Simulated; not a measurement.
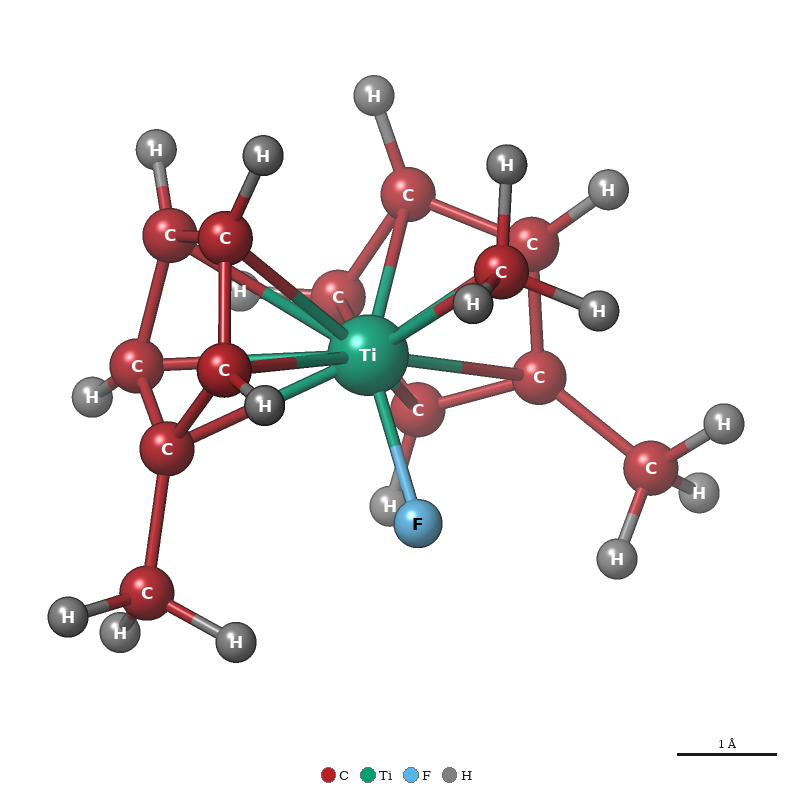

Distant atoms are faded towards the background colour. The species is neutral and a spin singlet. Computed geometry: PBE0-D4/def2-TZVP optimisation. No frequency run is at hand to confirm it as a minimum. Masses are those of the most abundant isotopes; constants are for the rigid equilibrium geometry.

### Classify the rotor and give the rotational constants (MHz).

An asymmetric top (C1): A = 927, B = 528, C = 491 MHz. Ray's parameter κ is −0.83, nearer the prolate limit.

Time and hardware: the PBE0-D4/def2-TZVP relaxation behind this took 66 s on one NVIDIA H100 GPU, with 11 threads of AMD EPYC 7R13. Shared host; development build.
